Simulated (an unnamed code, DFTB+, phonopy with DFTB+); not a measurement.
# GeCl2 (P-6m2): a ladder of cost for phonons, part 2 of 4

Wanted: phonons of GeCl2 (P-6m2) from tight binding beside DFT, with their cost.

unnamed code; DFT PBEsol, scalar-relativistic, plane waves, PAW (first level; the others are named where they enter).

So far. Step 2 (A first look): A gap of 1.5 eV opens on this mesh, so the crystal is taken as an insulator; the start stands at 20 GPa. Step 5 (Tight relaxation): The pressure is down to 3.3e-5 GPa, small enough for phonons.

The structure was built from a prototype and need not be the compound's stable phase.

## 6. Linear response in the unnamed code

Linear response needs no supercell and no finite shift, so it serves as the reference. The response to a field is asked too, for the Born charges and infrared strengths. Its interpolated bands hold the LO-TO term, so only solved modes are compared with the displaced cells.

input.yaml reads:

```yaml
crystal:
  lattice:
    - [3.7024191432, 0.0, 0.0]
    - [-1.8512095716, 3.2063890334, 0.0]
    - [0.0, 0.0, 7.3641415332]
  atoms:
    - { symbol: Ge, position: [0.0, 0.0, 0.0] }
    - { symbol: Cl, position: [0.3333333333, 0.6666666667, 0.2215512605] }
    - { symbol: Cl, position: [0.3333333333, 0.6666666667, 0.7784487395] }
kpoints:
  mp_grid: { grid: [6, 6, 4] }
hamiltonian:
  xc: pbesol
scf:
  occupations: { method: fixed }
output:
  eigenvalues: true
phonons:
  method: dfpt
  dielectric: true
  rigid_motions: translations
  qmesh: [3, 3, 2]
  temperatures: { t_max: 1000, t_step: 50 }
  qpath:
    path:
      - [[0.0, 0.0, 0.0], [0.5, 0.0, 0.0], [0.33333333, 0.33333333, 0.0], [0.0, 0.0, 0.0], [0.0, 0.0, 0.5], [0.5, 0.0, 0.5], [0.33333333, 0.33333333, 0.5], [0.0, 0.0, 0.5]]
      - [[0.5, 0.0, 0.5], [0.5, 0.0, 0.0]]
      - [[0.33333333, 0.33333333, 0.5], [0.33333333, 0.33333333, 0.0]]
    npoints: 12
```

The run is started by

```
$ dft run input.yaml --threads 2 --pin off --max-ram 5120MiB --backend cpu --events-out ev --progress --plain --runs-dir out
```

Numbers of over 12 decimals in the logs are rounded to 6 here.

The program printed:

```text
Warning: phonons: the dynamical matrix that this run interpolates holds no multipole term above the dipole-dipole one, and a site of this crystal is no centre of inversion, so its interpolated transverse optical and acoustic branches and sound speeds can stay off near Gamma, and the density of states and the thermodynamics with them. What a run solves at a wave vector of phonons.qpoints, Gamma apart, where the deck admits one, is free of this, and under fd what a larger phonons.supercell samples
[...]
Crystal: 3 atoms, lattice volume = 87.423 Å³
Basis set: ecut = 420 eV, 1741 PW (Γ), exchange–correlation on 50×50×100 points (8 copies of the dense FFT grid, shifted against one another)
Bands: 18, of which v1, the nominal top of the filled ones, is band 14 counted from 1 (13 counted from 0)
Symmetry: 12 space group operations
k-points: 47 of 144 (irreducible under 2 space group operations, time reversal used)
[...]
SCF iter   1: F=—  HF=-6377.035682 eV  |F-HF|=—  |Δ(HF+E_count)|=         —  Δρ=4.29e-3  dr2=2.35e-2  ethr=1.77e-3  ⟨swp⟩=4.3  Hψ=3579  notcnv=0  defer=58
[...]
SCF iter   9: F=-6377.028267 eV  HF=-6377.028267 eV  |F-HF|=3.09e-11  |Δ(HF+E_count)|=   2.28e-9  Δρ=1.29e-7  dr2=1.53e-11  ethr=1.00e-12  ⟨swp⟩=10.1  Hψ=5404  notcnv=0
SCF 1 converged in 9 iterations: F = -6377.028267 eV  dr2 = 1.53e-11
[...]
DFPT response loops at Γ: preconditioner auto → none (the input reference at scf.mixing.eps_inf says where Resta's filter doesn't serve); β = 0.50; Broyden in place of MSR1
── the response to a field inside a basis, on 6×6×4 k-points: an SCF that follows is theirs, and a resumed run solves both again ──
Bands: 15, of which v1, the nominal top of the filled ones, is band 14 counted from 1 (13 counted from 0)
k-points: 24 of 144 (irreducible under 4 space group operations, time reversal used)
[...]
Eigensolver: Dense (24 Hₖ)
SCF iter   1: F=—  HF=-6377.024648 eV  |F-HF|=—  |Δ(HF+E_count)|=         —  Δρ=1.13e-4  dr2=2.42e-6  ethr=1.00e-1
[...]
SCF iter   4: F=-6377.024647 eV  HF=-6377.024647 eV  |F-HF|=2.17e-9  |Δ(HF+E_count)|=   7.29e-8  Δρ=2.48e-6  dr2=4.86e-9  ethr=5.85e-10
SCF 1 converged in 4 iterations: F = -6377.024647 eV  dr2 = 4.86e-9
[...]
NSCF: frozen V_eff on 21 k-points
[...]
SCF converged after 9 iterations
Free energy (F): -6377.028267 eV
[...]
Internal energy: -6377.028267 eV  (E = F + TS)
E sigma→0 (E₀):  -6377.028267 eV
Fermi energy:    1.835494 eV
[...]
--- Band table (eV; the first three rows and the last of 47) ---
  k-point 0: bands = [... 10 lower, 0.1356, 0.6820, 0.6820, 1.0346, 5.3262, 6.1293, 6.1293, 9.1670]
  k-point 1: bands = [... 10 lower, 0.1426, 0.6729, 0.6729, 1.2173, 5.2140, 6.1340, 6.1340, 9.5165]
  k-point 2: bands = [... 10 lower, 0.1498, 0.6636, 0.6636, 1.3605, 5.1091, 6.1387, 6.1387, 9.9383]
  k-point 46: bands = [... 10 lower, -1.3246, -0.1672, 0.5455, 1.5312, 4.7527, 6.4360, 6.6785, 10.3618]
--- Phonons (Γ-DFPT): 4 representative perturbations + reference, on 47 of 144 k-points (Σ response iterations 14) ---
  k mesh reduced under 2 symmetry operations, with k and −k counted as one. Each operation leaves every solved perturbation unchanged. A smaller set is not considered because the run solves the response to a homogeneous field
  ASR residual: 2.786e-4 → 0.000e0 eV/Å²; symmetrization residual: 9.514e-6 eV/Å²
  ASR residual per site (eV/Å²): 1.07e-4 2.79e-4 2.79e-4
  Γ frequencies (cm⁻¹): 0.00 0.00 0.00 82.32 82.32 103.29 103.29 231.67 266.12
  ε∞ (high-frequency dielectric tensor):
        4.611428     0.000000     0.000000
        0.000000     4.611428     0.000000
        0.000000     0.000000     2.740929
  ε⁰ (static dielectric tensor: ions relaxed, cell fixed):
       33.766342     0.000000    -0.000000
        0.000000    33.766342    -0.000000
       -0.000000    -0.000000     3.135038
  ε⁰ − ε∞ (ionic part):
       29.154914     0.000000    -0.000000
        0.000000    29.154914    -0.000000
       -0.000000    -0.000000     0.394109
  softest optical mode at Γ: 82.32 cm⁻¹; the repairs (sum rule, projections) moved no ω² at Γ by more than (1.67 cm⁻¹)²
  Born effective charges Z* (e; rows j = field, columns β = displacement):
    site 0:
         3.54884   -0.00000   -0.00000
         0.00000    3.54884    0.00000
        -0.00000    0.00000    1.33384
    site 1:
        -1.77442    0.00000   -0.00000
         0.00000   -1.77442    0.00000
        -0.00000    0.00000   -0.66692
    site 2:
        -1.77442    0.00000    0.00000
        -0.00000   -1.77442   -0.00000
         0.00000    0.00000   -0.66692
  Z* charge neutrality: 1.692e-3 e pre-enforcement
  solved inside a basis spanned on kpoints, on 6×6×4 k-points, its susceptibility summed on 10×10×4: ε∞ is read to err by 1.2e-2, Z* by 1.5e-2 e (field_mesh: kpoints solves on kpoints); Z* is corrected for what the basis lacks
  optical modes at Γ without the LO–TO term, one row a degenerate level:
      ω (cm⁻¹)  modes    IR ((D/Å)²/amu)
         82.32      2            16.1974
        103.29      2             0.0000
        231.67      1             0.0000
        266.12      1             1.1441
  optical modes at Γ + LO–TO along q̂ = [1.0000, 0.0000, 0.0000]:
      ω (cm⁻¹)  modes    IR ((D/Å)²/amu)
         82.32      1             8.0987
        103.29      2             0.0000
        222.76      1             8.0987
        231.67      1             0.0000
        266.12      1             1.1441
  optical modes at Γ + LO–TO along q̂ = [0.0000, 1.0000, 0.0000]:
      ω (cm⁻¹)  modes    IR ((D/Å)²/amu)
         82.32      1             8.0987
        103.29      2             0.0000
        222.76      1             8.0987
        231.67      1             0.0000
        266.12      1             1.1441
  optical modes at Γ + LO–TO along q̂ = [0.0000, 0.0000, 1.0000]:
      ω (cm⁻¹)  modes    IR ((D/Å)²/amu)
         82.32      2            16.1974
        103.29      2             0.0000
        231.67      1             0.0000
        284.61      1             1.1441
--- Phonons (arbitrary-q DFPT): 6 irreducible q on the 3×3×2 mesh ---
  q = [0.0000, 0.0000, 0.0000] (star 1, of the zone-centre solve; hermiticity 1.08e-6, symmetrization 9.19e-7): -0.00 -0.00 0.00 82.32 82.32 103.29 103.29 231.67 266.12
  q = [0.0000, 0.0000, -0.5000] (star 1, 4 solved perturbations in 131 linear systems a pass and spin channel, the states on 47 of 144 k-point pairs; hermiticity 9.68e-7, symmetrization 6.92e-11): -2.59 -2.59 12.68 82.15 82.15 103.56 103.56 231.23 284.86
[...]
sum rule: each row above includes the acoustic sum rule's correction from the zone centre's row sums; it moved no ω² by more than (1.46 cm⁻¹)²
  mesh force constants: q→R imaginary residual 1.82e-16; ASR residual 2.786e-4 → 0.000e0 eV/Å²; symmetrization residual 5.329e-15 eV/Å²
  interpolated dispersion: 112 rows × 9 modes
  density of states and harmonic sums: on the 21×21×10 q-mesh, interpolated from the force constants of a 3×3×2 supercell (with the dipole–dipole term)
  largest difference from the sums on the solved wave vectors: F 1.14e-1 eV, S 1.34e-4 and C_V 2.69e-5 eV/K
  zero-point energy: 0.063098 eV/cell   skipped modes (ω ≤ 0): 463, of them read as no rigid motion or as one in doubt: 460 (1.619e0 modes/cell left out, lowest -116.64 cm⁻¹)   left out of the sums: 1.80e-1 of the cell's modes: C_V's classical limit lies that fraction below 3 k_B per atom; for a crystal, a wire or a layer, F and S can be off by more, and a phonons.interpolated_qmesh denser along its periods is the remedy for the sampling
```

The job ended after 2.6 min (2 threads of Intel Xeon Platinum 8259CL at 2.50GHz (Skylake/Cascade Lake), shared host; peak memory 0.75 GiB).

Worked out from the results:

| Item | Value |
| --- | --- |
| sum-rule residual before enforcement | 2.79e-4 eV/Å² |
| miss of the charge sum rule | 0.001692 e |
| estimated error of the dielectric tensor | 0.01220 |
| estimated error of the Born charges | 0.01525 e |
| lowest frequency on the path | -116.6 cm⁻¹ |
| share of modes beyond 3i cm⁻¹ on the dense interpolated mesh | 0.1753 |
| highest optical zone-centre mode (no LO-TO term) | 266.1 cm⁻¹ |
| lowest optical zone-centre mode | 82.32 cm⁻¹ |
| mean high-frequency dielectric constant | 3.988 |
| largest Born charge in size (third of the trace) | 2.810 e |
| mean static dielectric constant | 23.56 |
| highest mode moved by the LO-TO term | 284.6 cm⁻¹ |
| lowest mode on the q mesh (acoustic ones at the zone centre apart) | -116.6 cm⁻¹ |

Frequencies (cm⁻¹) at each irreducible wavevector; negative means imaginary. Frequencies by wavevector:

```tsv
q (fractions)	star	mode 1	mode 2	mode 3	mode 4	mode 5	mode 6	mode 7	mode 8	mode 9
0 0 0	1	0	0	0	82.32	82.32	103.3	103.3	231.7	266.1
0 0 -0.5	1	-2.59	-2.59	12.68	82.15	82.15	103.6	103.6	231.2	284.9
0 0.3333 0	6	-43.62	12.6	65.7	77.1	109.6	119.3	196.9	198.5	230.8
0 0.3333 -0.5	6	-44.24	18.95	67.62	77.03	109.1	119.4	195.7	201.8	226
0.3333 0.3333 0	2	-116.6	-40.35	58.62	114.8	127.3	150.7	172.7	179.6	220.9
0.3333 0.3333 -0.5	2	-116.3	-42.99	59.2	114.8	126.7	150.9	174.7	179.6	218.5
```

No LO-TO term; unit eigenvectors of the mass-weighted matrix. Modes at Γ, with each element's share of the kinetic energy:

```tsv
mode	frequency (cm⁻¹)	Ge %	Cl %
1	0.0	51	49
2	0.0	51	49
3	0.0	51	49
4	82.3	49	51
5	82.3	49	51
6	103.3	0	100
7	103.3	0	100
8	231.7	0	100
9	266.1	49	51
```

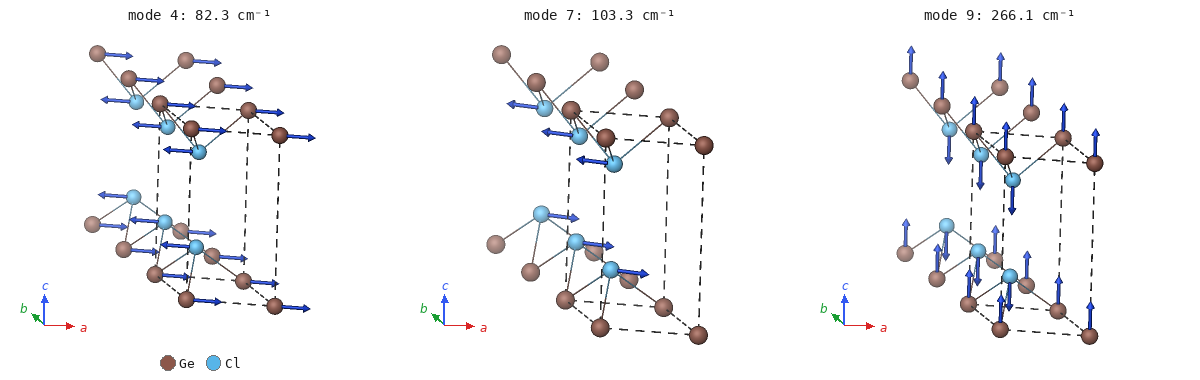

Displacement patterns of modes 4, 7 and 9 at Γ; arrows are exaggerated. Bonds to atoms that aren't drawn are left out. 1×3×1 cells are drawn. Some periodic images of atoms are drawn too.

Transverse modes. Lines of the infrared spectrum (strongest = 100):

```tsv
position (cm⁻¹)	label	IR intensity ((D/Å)²/amu), degenerate modes summed, relative
82	E'	100
103	E''	0.0
232	A1'	0.0
266	A2''	7.1
```

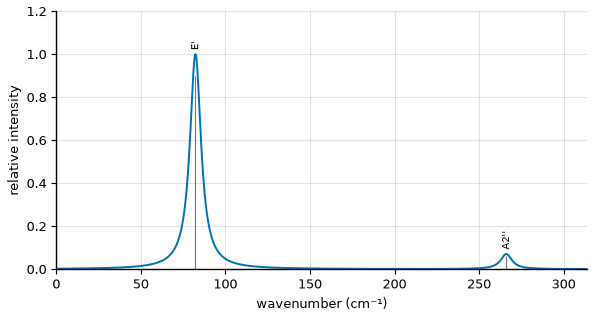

The infrared spectrum, broadened with Lorentzians of width 8 cm⁻¹; bars mark the lines.

The lowest mode on the 3×3×2 mesh, acoustic ones at Γ apart, is imaginary, 117i cm⁻¹.

## 7. Relaxing the atoms, DFTB+ GFN1-xTB

The cell is kept, and the atoms are brought to rest at this level, so that the force constants belong to its own geometry. Extended tight binding keeps a minimal basis and fitted matrix elements, to save cost against DFT; its parameters were fitted to molecules.

This step: GFN1-xTB tight binding, periodic (DFTB+ 25.1).

relax.py reads:

```python
import os
import numpy as np
from ase.io import read, write
from ase.units import Rydberg
from ase.calculators.dftb import Dftb
from ase.constraints import FixSymmetry
from ase.optimize import BFGS

def calculator(label):
    return Dftb(label=label, directory=label, kpts={'size': (6, 6, 4), 'gamma': True}, Hamiltonian_='xTB', Hamiltonian_Method='GFN1-xTB', Hamiltonian_SCCTolerance=1e-8, Hamiltonian_MaxSCCIterations=200, Hamiltonian_Filling='Fermi { Temperature [K] = 300 }', Hamiltonian_Mixer='Broyden { MixingParameter = 0.1 }')

atoms = read('POSCAR')
atoms.set_constraint(FixSymmetry(atoms))
atoms.calc = calculator('relax')
opt = BFGS(atoms, trajectory='relax.traj')
if not opt.run(fmax=0.002, steps=60):
    raise RuntimeError('relaxation not converged')
print('cell', atoms.cell.cellpar().round(4), 'volume per atom', round(atoms.get_volume() / len(atoms), 4))
atoms.set_constraint()
if not os.environ.get('OMPI_COMM_WORLD_RANK', '0').strip('0'):
    write('POSCAR_relaxed', atoms, format='vasp', direct=True, parallel=False)
```

POSCAR reads:

```
Ge Cl
 1.0000000000000000
     3.7024191431519027    0.0000000000000000    0.0000000000000000
    -1.8512095715759513    3.2063890334273615    0.0000000000000000
     0.0000000000000000    0.0000000000000000    7.3641415332314724
 Ge  Cl 
   1   2
Direct
  0.0000000000000000 -0.0000000000000000 -0.0000000000000000
  0.3333333333333333  0.6666666666666666  0.2215512605207726
  0.3333333333333333  0.6666666666666666  0.7784487394792274
```

The run is started by

```
$ OMP_NUM_THREADS=2 python relax.py
```

The program printed:

```text
[clock times left out]
Step          Energy          fmax
BFGS:    0     -278.806529        0.053905
BFGS:    1     -278.806614        0.047003
BFGS:    2     -278.806915        0.000930
cell [  3.7024   3.7024   7.3641  90.      90.     120.    ] volume per atom 29.1409
```

Relaxation path:

```tsv
step	energy less that of the first step (eV)	largest force (eV/Å)
1	0.0000	0.0539
2	-0.0001	0.0470
3	-0.0004	0.0009
```

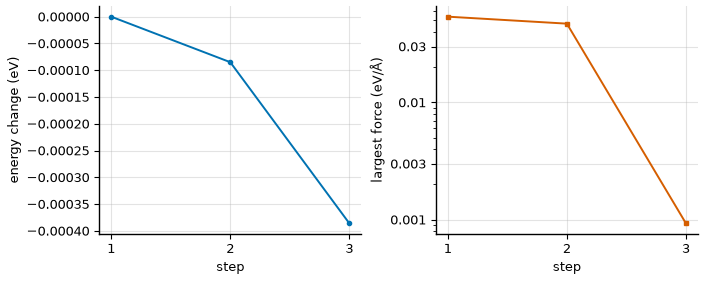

Energy and largest force along the relaxation.

The relaxed structure:

```
Ge Cl
1.0
     3.70242    0.00000    0.00000
    -1.85121    3.20639    0.00000
     0.00000    0.00000    7.36414
Ge Cl
1 2
Cartesian
  0.0000 0.0000 0.0000
  0.0000 2.1376 1.6375
  0.0000 2.1376 5.7266
```

The free energy falls by 0.1 meV an atom, and the optimiser's largest gradient ends at 9.3e-4 eV/Å.

## 8. Forces on displaced supercells, DFTB+ GFN1-xTB

Moving one atom of a 3×3×2 supercell by 0.02 Å and reading all forces gives a row of force constants; symmetry keeps the number of cells small.

forces.py reads:

```python
import os
import numpy as np
from ase.io import read, write
from ase.units import Rydberg
from ase.calculators.dftb import Dftb
from glob import glob

def calculator(label):
    return Dftb(label=label, directory=label, kpts={'size': (2, 2, 2), 'gamma': True}, Hamiltonian_='xTB', Hamiltonian_Method='GFN1-xTB', Hamiltonian_SCCTolerance=1e-8, Hamiltonian_MaxSCCIterations=200, Hamiltonian_Filling='Fermi { Temperature [K] = 300 }', Hamiltonian_Mixer='Broyden { MixingParameter = 0.1 }')

forces = []
for name in sorted(glob('POSCAR-*')):
    atoms = read(name, format='vasp')
    atoms.calc = calculator(name.replace('POSCAR', 'disp'))
    forces.append(atoms.get_forces())
    print(name, 'energy', round(atoms.get_potential_energy(), 6), 'eV  largest force', round(float(abs(forces[-1]).max()), 5), 'eV/A', flush=True)
np.save('forces.npy', np.array(forces))
```

POSCAR reads:

```
Ge Cl
 1.0000000000000000
     3.7024191022766537    0.0000000000000000    0.0000000000000000
    -1.8512095761383276    3.2063889835946018    0.0000000000000000
     0.0000000000000000    0.0000000000000000    7.3641414999999979
 Ge  Cl 
   1   2
Direct
  0.0000000000000000  0.0000000000000000  0.0000000000000000
  0.3333333333333333  0.6666666666666666  0.2223680000000000
  0.3333333333333333  0.6666666666666666  0.7776320000000000
```

displace.py reads:

```python
import phonopy
from phonopy.interface.calculator import read_crystal_structure, write_supercells_with_displacements
cell, info = read_crystal_structure('POSCAR', interface_mode='vasp')
ph = phonopy.Phonopy(cell, supercell_matrix=[3, 3, 2], primitive_matrix='P')
ph.generate_displacements(distance=0.02)
write_supercells_with_displacements('vasp', ph.supercell, ph.supercells_with_displacements)
ph.save('phonopy_disp.yaml')
print(len(ph.supercells_with_displacements), 'displaced supercells of', len(ph.supercell), 'atoms')
```

The run is started by

```
$ python displace.py
$ OMP_NUM_THREADS=2 python forces.py
```

The program printed:

```text
POSCAR-001 energy -5018.524877 eV  largest force 0.05178 eV/A
POSCAR-002 energy -5018.523999 eV  largest force 0.05535 eV/A
POSCAR-003 energy -5018.523781 eV  largest force 0.07082 eV/A
```

The largest force components lie between 0.052 and 0.071 eV/Å.

(Part 2 of 4 ends here.)

[Host names and launcher messages were left out of these logs when they were recorded.]

[Logs are printed without paths, hosts, clocks, repeated set-up lines and the standing remarks that a program may print on its own settings, such as how far it seeks lower states.]

[Hosts, paths, dates, database ids (printed as entryN), source tags and the programs' standing remarks are cut or masked in the printed files.]
